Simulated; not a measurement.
# Pb: which structure wins, scalar-relativistic, part 3 of 3

Aim: relax Pb in several structures (fcc, bcc, hcp, sc, diamond) and rank them by energy, scalar-relativistic. The runs shown use PAW.

DFT PBE; a cell built from a prototype (fcc type), not taken from measurement.

## Step 6: Diamond relaxed, PAW

The input, input.yaml:

```yaml
crystal:
  lattice:
    - [0.0, 3.4168854378, 3.4168854378]
    - [3.4168854378, 0.0, 3.4168854378]
    - [3.4168854378, 3.4168854378, 0.0]
  atoms:
    - { symbol: Pb, position: [-0.125, -0.125, -0.125] }
    - { symbol: Pb, position: [0.125, 0.125, 0.125] }
kpoints:
  mp_grid: { grid: [11, 11, 11] }
scf:
  occupations: { method: fermi_dirac, width: 0.05 }
hamiltonian:
  xc: pbe
  pseudopotentials: { kind: paw }
output:
  forces: true
  stress: true
relax:
  f_tol: 0.005
  max_steps: 40
  cell: {}
```

Started as:

```bash
dft run input.yaml --threads 1 --pin off --max-ram 3072MiB --backend cpu --events-out ev --progress --plain --runs-dir out
```

The program printed:

```text
Engine: dft
Pseudopotentials: kind: paw
Pseudopotential: Pb, paw, valence charge 14, recommended cutoff 420 eV (normal)
Functional definition: PBE
  parameter kappa = 0.804
  parameter beta = 0.06672455060314922
  exchange = pbe_x(kappa = kappa, mu = beta*pi^2/3)
  correlation = pbe_c(beta = beta)
Crystal: 2 atoms, lattice volume = 79.785 Å³
Basis set: ecut = 420 eV, 1471 PW (Γ), exchange–correlation on 72×72×72 points (8 copies of the dense FFT grid, shifted against one another)
Bands: 18, of which v1, the nominal top of the filled ones, is band 14 counted from 1 (13 counted from 0)
Symmetry: 48 space group operations
Space group: Fd-3m (ITA 227), of the structure as read, at distance tolerance 4.3e-5 Å
k-points: 56 of 1331
Non-local potential: Pb, projectors of the file, l = 0: 2, l = 1: 2, l = 2: 2, l = 3: 2
PAW form: soft (Blöchl's): semilocal exchange-correlation on the pseudo side does not see the compensation charge
PAW one-centre angular grid: Pb, 590 points (default); XC on 64 Gauss nodes
Initial density: superposition of atomic densities (neutral atoms: chi_scale 0, normalization atom), corrected by the library's trained network
Initial wavefunctions: pseudopotential atomic-orbital guess
Functional: x = pbe(κ = 0.804, μ = 0.2195149727645171), c = pbe(β = 0.06672455060314922)
SCF iter   1: F=—  HF=-23812.238559 eV  |F-HF|=—  |Δ(HF+E_count)|=         —  Δρ=1.05e-3  dr2=7.81e-4  ethr=1.77e-3  ⟨swp⟩=6.4  Hψ=5288  notcnv=0
preconditioner: auto → Kerker (q_TF=auto, 2.291 Å⁻¹)  [metal: Δε(μ)=0.080 eV  Ē_g=16.830 eV  σ=0.050 eV  W_gap=0.36  n_scr=14 (ndim 8)  ℏωp=22.0 eV  f_vac=0.116  D(μ)=0.58/eV (n_scr^D=0)]
SCF iter   2: F=—  HF=-23812.237007 eV  |F-HF|=—  |Δ(HF+E_count)|=   1.55e-3  Δρ=6.39e-4  dr2=4.64e-4  ethr=2.79e-6  ⟨swp⟩=2.4  Hψ=2306  notcnv=0
SCF iter   3: F=—  HF=-23812.237313 eV  |F-HF|=—  |Δ(HF+E_count)|=   3.06e-4  Δρ=4.19e-4  dr2=1.01e-4  ethr=1.66e-6  ⟨swp⟩=2.0  Hψ=1796  notcnv=0
SCF iter   4: F=—  HF=-23812.237314 eV  |F-HF|=—  |Δ(HF+E_count)|=   6.22e-7  Δρ=2.35e-4  dr2=4.09e-5  ethr=3.62e-7  ⟨swp⟩=1.9  Hψ=1192  notcnv=0
SCF iter   5: F=—  HF=-23812.237335 eV  |F-HF|=—  |Δ(HF+E_count)|=   2.15e-5  Δρ=1.04e-4  dr2=9.66e-6  ethr=1.46e-7  ⟨swp⟩=2.0  Hψ=1782  notcnv=0
SCF iter   6: F=—  HF=-23812.237340 eV  |F-HF|=—  |Δ(HF+E_count)|=   4.97e-6  Δρ=5.44e-5  dr2=2.01e-6  ethr=3.45e-8  ⟨swp⟩=2.0  Hψ=1233  notcnv=0
SCF iter   7: F=-23812.237340 eV  HF=-23812.237340 eV  |F-HF|=1.92e-8  |Δ(HF+E_count)|=   2.36e-7  Δρ=7.99e-6  dr2=4.21e-8  ethr=3.57e-10  ⟨swp⟩=3.5  Hψ=4395  notcnv=0
SCF 1 converged in 7 iterations: F = -23812.237340 eV  dr2 = 4.21e-8
relax step   1: F+E_penalty+E_count = -23812.23733978 eV  Δ(F+E_penalty+E_count) = +0.000e0 eV  max|allowed force component| = 4.626e-18 eV/Å  Δτ_max = 0.0000 Å  P = +3.089 GPa  Ω = 79.785 Å³  (7 SCF iters, dr2 threshold 1.00e-7 eV, accepted)
Crystal: 2 atoms, lattice volume = 89.372 Å³
Basis set: ecut = 420 eV, 1807 PW (Γ), exchange–correlation on 72×72×72 points (8 copies of the dense FFT grid, shifted against one another)
Initial density: handed on by an earlier stage of this run
Initial wavefunctions: those handed on with the density
iter 1 solved again at ethr=1.70e-5 eV; its pass at ethr=3.10e-3 eV (dr2=4.77e-3 eV) is discarded
SCF iter   1: F=—  HF=-23812.303517 eV  |F-HF|=—  |Δ(HF+E_count)|=         —  Δρ=2.35e-3  dr2=4.74e-3  ethr=1.70e-5  ⟨swp⟩=1.7  Hψ=7376  notcnv=0
preconditioner: auto → none  [metal: Δε(μ)=0.044 eV  Ē_g=16.484 eV  σ=0.050 eV  W_gap=0.22  n_scr=14 (ndim 8)  ℏωp=20.8 eV  f_vac=0.164  D(μ)=0.85/eV (n_scr^D=0)]
SCF iter   2: F=—  HF=-23812.305170 eV  |F-HF|=—  |Δ(HF+E_count)|=   1.65e-3  Δρ=1.30e-3  dr2=1.32e-3  ethr=1.69e-5  ⟨swp⟩=1.8  Hψ=1063  notcnv=0
SCF iter   3: F=—  HF=-23812.306062 eV  |F-HF|=—  |Δ(HF+E_count)|=   8.92e-4  Δρ=1.71e-4  dr2=2.83e-5  ethr=4.71e-6  ⟨swp⟩=2.0  Hψ=1240  notcnv=0
SCF iter   4: F=—  HF=-23812.306057 eV  |F-HF|=—  |Δ(HF+E_count)|=   4.96e-6  Δρ=4.01e-5  dr2=1.23e-6  ethr=1.01e-7  ⟨swp⟩=2.0  Hψ=1791  notcnv=0
SCF iter   5: F=-23812.306059 eV  HF=-23812.306058 eV  |F-HF|=8.54e-8  |Δ(HF+E_count)|=   1.85e-6  Δρ=4.90e-6  dr2=2.76e-8  ethr=7.14e-10  ⟨swp⟩=5.3  Hψ=3738  notcnv=0
SCF 2 converged in 5 iterations: F = -23812.306059 eV  dr2 = 2.76e-8
relax step   2: F+E_penalty+E_count = -23812.30605851 eV  Δ(F+E_penalty+E_count) = -6.872e-2 eV  max|allowed force component| = 1.342e-16 eV/Å  Δτ_max = 0.0000 Å  P = -0.397 GPa  Ω = 89.372 Å³  energy of the carried Pulay correction = -8.777e-4 eV  (5 SCF iters, dr2 threshold 2.00e-7 eV, accepted)
Crystal: 2 atoms, lattice volume = 88.166 Å³
Basis set: ecut = 420 eV, 1759 PW (Γ), exchange–correlation on 72×72×72 points (8 copies of the dense FFT grid, shifted against one another)
iter 1 solved again at ethr=2.30e-7 eV; its pass at ethr=3.10e-3 eV (dr2=6.45e-5 eV) is discarded
SCF iter   1: F=—  HF=-23812.307909 eV  |F-HF|=—  |Δ(HF+E_count)|=         —  Δρ=2.60e-4  dr2=5.90e-5  ethr=2.30e-7  ⟨swp⟩=2.9  Hψ=7086  notcnv=0
preconditioner: auto → Kerker (q_TF=auto, 2.254 Å⁻¹)  [metal: Δε(μ)=0.048 eV  Ē_g=16.513 eV  σ=0.050 eV  W_gap=0.23  n_scr=14 (ndim 8)  ℏωp=20.9 eV  f_vac=0.134  D(μ)=0.83/eV (n_scr^D=0)]
SCF iter   2: F=—  HF=-23812.307915 eV  |F-HF|=—  |Δ(HF+E_count)|=   5.94e-6  Δρ=1.77e-4  dr2=3.39e-5  ethr=2.11e-7  ⟨swp⟩=1.0  Hψ=1008  notcnv=0
SCF iter   3: F=—  HF=-23812.307924 eV  |F-HF|=—  |Δ(HF+E_count)|=   8.98e-6  Δρ=4.60e-5  dr2=6.03e-6  ethr=1.21e-7  ⟨swp⟩=1.0  Hψ=1009  notcnv=0
SCF iter   4: F=—  HF=-23812.307927 eV  |F-HF|=—  |Δ(HF+E_count)|=   3.27e-6  Δρ=2.37e-5  dr2=1.41e-6  ethr=2.15e-8  ⟨swp⟩=1.9  Hψ=1119  notcnv=0
SCF iter   5: F=-23812.307929 eV  HF=-23812.307929 eV  |F-HF|=1.10e-7  |Δ(HF+E_count)|=   1.66e-6  Δρ=6.41e-6  dr2=4.38e-8  ethr=7.14e-10  ⟨swp⟩=3.1  Hψ=4019  notcnv=0
SCF 3 converged in 5 iterations: F = -23812.307929 eV  dr2 = 4.38e-8
relax step   3: F+E_penalty+E_count = -23812.30792878 eV  Δ(F+E_penalty+E_count) = -1.870e-3 eV  max|allowed force component| = 1.112e-16 eV/Å  Δτ_max = 0.0000 Å  P = -0.069 GPa  Ω = 88.166 Å³  energy of the carried Pulay correction = -7.761e-4 eV  (5 SCF iters, dr2 threshold 2.00e-7 eV, accepted)
Crystal: 2 atoms, lattice volume = 87.916 Å³
iter 1 solved again at ethr=7.48e-8 eV; its pass at ethr=3.10e-3 eV (dr2=2.09e-5 eV) is discarded
SCF iter   1: F=—  HF=-23812.308003 eV  |F-HF|=—  |Δ(HF+E_count)|=         —  Δρ=5.61e-5  dr2=2.86e-6  ethr=7.48e-8  ⟨swp⟩=2.9  Hψ=6058  notcnv=0
preconditioner: auto → Kerker (q_TF=auto, 2.255 Å⁻¹)  [metal: Δε(μ)=0.048 eV  Ē_g=16.523 eV  σ=0.050 eV  W_gap=0.24  n_scr=14 (ndim 8)  ℏωp=21.0 eV  f_vac=0.135  D(μ)=0.82/eV (n_scr^D=0)]
SCF iter   2: F=—  HF=-23812.308002 eV  |F-HF|=—  |Δ(HF+E_count)|=   1.15e-6  Δρ=3.91e-5  dr2=1.76e-6  ethr=1.02e-8  ⟨swp⟩=1.2  Hψ=1025  notcnv=0
SCF iter   3: F=—  HF=-23812.308002 eV  |F-HF|=—  |Δ(HF+E_count)|=   8.08e-7  Δρ=1.17e-5  dr2=3.36e-7  ethr=6.30e-9  ⟨swp⟩=1.9  Hψ=1066  notcnv=0
SCF iter   4: F=—  HF=-23812.308003 eV  |F-HF|=—  |Δ(HF+E_count)|=   2.39e-7  Δρ=6.14e-6  dr2=9.59e-8  ethr=1.20e-9  ⟨swp⟩=1.9  Hψ=1119  notcnv=0
SCF iter   5: F=-23812.308003 eV  HF=-23812.308003 eV  |F-HF|=4.08e-9  |Δ(HF+E_count)|=   1.16e-7  Δρ=1.60e-6  dr2=2.61e-9  ethr=4.25e-11  ⟨swp⟩=3.2  Hψ=4044  notcnv=0
SCF 4 converged in 5 iterations: F = -23812.308003 eV  dr2 = 2.61e-9
relax step   4: F+E_penalty+E_count = -23812.30800283 eV  Δ(F+E_penalty+E_count) = -7.405e-5 eV  max|allowed force component| = 1.145e-16 eV/Å  Δτ_max = 0.0000 Å  P = +0.002 GPa  Ω = 87.916 Å³  energy of the carried Pulay correction = -7.547e-4 eV  (5 SCF iters, dr2 threshold 1.19e-8 eV, accepted)
Initial wavefunctions: pseudopotential atomic-orbital guess (no wavefunctions were taken with the density)
iter 1 solved again at ethr=2.41e-7 eV; its pass at ethr=3.10e-3 eV (dr2=6.75e-5 eV) is discarded
SCF iter   1: F=—  HF=-23812.308674 eV  |F-HF|=—  |Δ(HF+E_count)|=         —  Δρ=1.10e-4  dr2=2.09e-6  ethr=2.41e-7  ⟨swp⟩=3.1  Hψ=8145  notcnv=0
preconditioner: auto → Kerker (q_TF=auto, 2.255 Å⁻¹)  [metal: Δε(μ)=0.048 eV  Ē_g=16.524 eV  σ=0.050 eV  W_gap=0.24  n_scr=14 (ndim 8)  ℏωp=21.0 eV  f_vac=0.135  D(μ)=0.82/eV (n_scr^D=0)]
SCF iter   2: F=—  HF=-23812.308705 eV  |F-HF|=—  |Δ(HF+E_count)|=   3.11e-5  Δρ=5.59e-5  dr2=4.69e-7  ethr=7.47e-9  ⟨swp⟩=2.8  Hψ=1825  notcnv=0
SCF iter   3: F=—  HF=-23812.308716 eV  |F-HF|=—  |Δ(HF+E_count)|=   1.07e-5  Δρ=8.02e-6  dr2=2.07e-8  ethr=1.68e-9  ⟨swp⟩=2.0  Hψ=1685  notcnv=0
SCF iter   4: F=—  HF=-23812.308716 eV  |F-HF|=—  |Δ(HF+E_count)|=   1.20e-7  Δρ=3.61e-7  dr2=2.50e-10  ethr=7.41e-11  ⟨swp⟩=3.0  Hψ=1878  notcnv=0
SCF iter   5: F=—  HF=-23812.308716 eV  |F-HF|=—  |Δ(HF+E_count)|=  6.95e-10  Δρ=2.08e-7  dr2=9.67e-11  ethr=1.00e-12  ⟨swp⟩=6.5  Hψ=4674  notcnv=0
SCF iter   6: F=-23812.308716 eV  HF=-23812.308716 eV  |F-HF|=7.28e-12  |Δ(HF+E_count)|=  8.73e-11  Δρ=9.54e-8  dr2=1.79e-11  ethr=1.00e-12  ⟨swp⟩=4.8  Hψ=4527  notcnv=0
SCF 5 converged in 6 iterations: F = -23812.308716 eV  dr2 = 1.79e-11
relax step   5: F+E_penalty+E_count = -23812.30871618 eV  Δ(F+E_penalty+E_count) = -7.134e-4 eV  max|allowed force component| = 1.145e-16 eV/Å  Δτ_max = 0.0000 Å  P = -0.001 GPa  Ω = 87.916 Å³  stress off target by 1.20e-3 GPa  SCF on the basis re-selected at this cell (its energy is not comparable with the rows above)  (6 SCF iters)
basis re-selected at this cell: Δ(F+E_penalty+E_count) = -7.134e-4 eV, ΔP = -0.003 GPa vs the last step (what re-selecting the basis moved, of the pressure what is left beyond the Pulay correction that the steps carried, after the strain that the cell walked since its last selection, with what the two solves' SCF thresholds leave and, on support functions, any second-order correction that the steps lacked; it is no measure of the basis error at this ecutwfc). This SCF's stress stands 1.20e-3 GPa from its target on what of the cell is left free (relax.cell.stress_tol is 5.00e-2 GPa) and its largest allowed force component is 1.14e-16 eV/Å (relax.f_tol is 5.00e-3 eV/Å): within both
SCF converged after 6 iterations
Free energy (F): -23812.308716 eV
Harris-Foulkes:  -23812.308716 eV  (|F-HF|=7.28e-12)
Internal energy: -23812.302353 eV  (E = F + TS)
E sigma→0 (E₀):  -23812.305534 eV
Entropy (-TS):   -0.006363 eV (-3.182 meV/atom)
Fermi energy:    6.189057 eV
--- Per-component energies (eV) ---
  E_band       = -201.714883
  E_kinetic    = 578.808008
  E_local      = -2823.032438  (includes V_loc(G=0)·N_el)
  E_nonlocal   = 699.520168
  E_hartree    = 1140.883509
  E_xc         = -439.124751
  E_vxc        = -262.049145  (∫ρ·V_xc dr)
  E_paw        = -20815.441908  (= ΣΔE_a)
  E_vpaw       = -676.728390  (= ΣTr[D̂ρ^β])
  E_aug_tail   = 0.000096  (compensation charges beyond the density's cutoff)
  E_ewald      = -2153.915037
  E_smearing   = -0.006363  (= −TS)
  E_closure    = 0.000000  (closes the sum)
  Σ components = -23812.308716   (vs F -23812.308716, Δ=0.00e0)
--- Forces (eV/Å), atoms counted from 1 ---
  atom   1  Pb    -0.00000000     0.00000000     0.00000000
  atom   2  Pb     0.00000000    -0.00000000    -0.00000000
  max |Σ_I F_I| component: 2.31e-18 eV/Å
--- Stress (GPa, compression-positive) ---
       -0.001196      -0.000000       0.000000
       -0.000000      -0.001196      -0.000000
        0.000000      -0.000000      -0.001196
  P = ⅓ Tr σ = -0.0012 GPa (-0.012 kbar)
--- Relaxed structure (4 steps of the walk, 4 accepted, 1 SCFs on fresh bases) ---
  F+E_penalty+E_count = -23812.30871618 eV   max|allowed force component| = 1.145e-16 eV/Å   (the final SCF, on the basis selected at the relaxed cell)
  cell:  # Å, volume = 87.9164 Å³
    - [1.1974124277304636e-33, 3.5292303156531055, 3.5292303156531055]
    - [3.5292303156531055, -2.547686016447779e-35, 3.5292303156531055]
    - [3.5292303156531055, 3.5292303156531055, 1.2228892878949416e-33]
  atoms:
    - { symbol: Pb, position: [-0.125, -0.125, -0.125] }
    - { symbol: Pb, position: [0.125, 0.125, 0.125] }
```

It took 21 s on 1 thread of Arm Neoverse V2, shared host; peak memory 0.38 GiB.

Step by step:

```
step  energy from step 1 (eV/cell)  largest force component (eV/Å)  pressure (GPa)  volume (Å³)
   1                        0.0000                          0.0000            3.09        79.78
   2                       -0.0687                          0.0000           -0.40        89.37
   3                       -0.0706                          0.0000           -0.07        88.17
   4                       -0.0707                          0.0000            0.00        87.92
   5                       -0.0714                          0.0000            0.00        87.92
```

Step 1 is the start. Step 5 repeats the geometry before on a plane-wave basis chosen anew for that cell, so the energy can jump there without any move; the table keeps such jumps.

| input's cell | before | after | change |
| --- | --- | --- | --- |
| a (Å) | 4.832 | 4.991 | +3.3 % |
| b (Å) | 4.832 | 4.991 | +3.3 % |
| c (Å) | 4.832 | 4.991 | +3.3 % |
| volume (Å³/atom) | 39.89 | 43.96 | +10.2 % |

## Step 7: Side by side

Free energy per atom, from each method's lowest phase:

```
method    start  space group, start → end  volume (Å³/atom)  pressure (GPa)  free energy (meV/atom)
   PAW      fcc             Fm-3m → Fm-3m            32.016             0.0                     0.0
   PAW      bcc             Im-3m → Im-3m            32.003             0.0                    47.1
   PAW      hcp       P6_3/mmc → P6_3/mmc            31.926             0.0                    19.1
   PAW       sc             Pm-3m → Pm-3m            34.383             0.0                   189.4
   PAW  diamond             Fd-3m → Fd-3m            43.958             0.0                   265.9
```

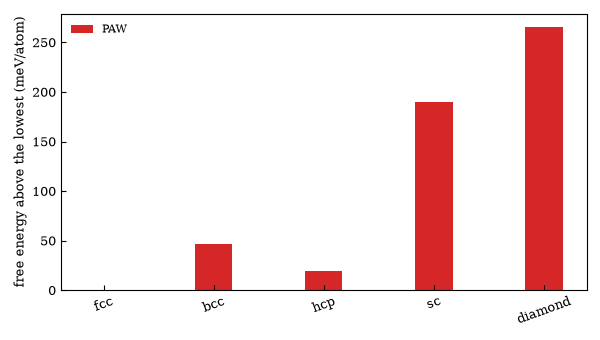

Free energy of each start above the lowest.

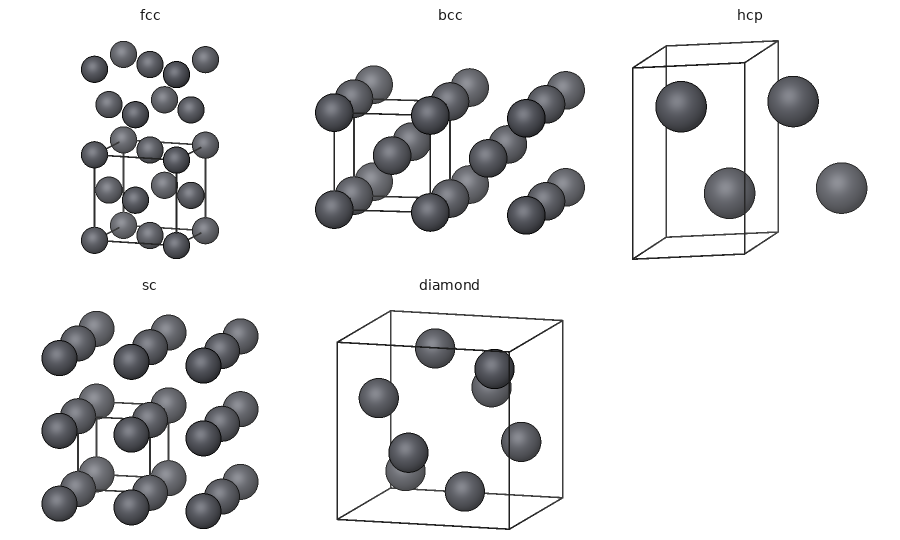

The relaxed phases, each at its own scale.

## Step 8: Summary of results

This closing draws on all 3 parts.

| quantity | value |
| --- | --- |
| lowest (PAW) | fcc, 19.1 meV/atom under hcp |

In words: By PAW the order is fcc < hcp < bcc < sc < diamond. Only these structures were tried, with electrons smeared by 0.05 eV and without vibrations, so the true ground state may be another. The k meshes differ between phases and weren't tested, which can move differences by some meV. Spin-orbit coupling is left out, though the cell holds Pb; in elements this heavy it can shift bands and gaps by tenths of an eV.
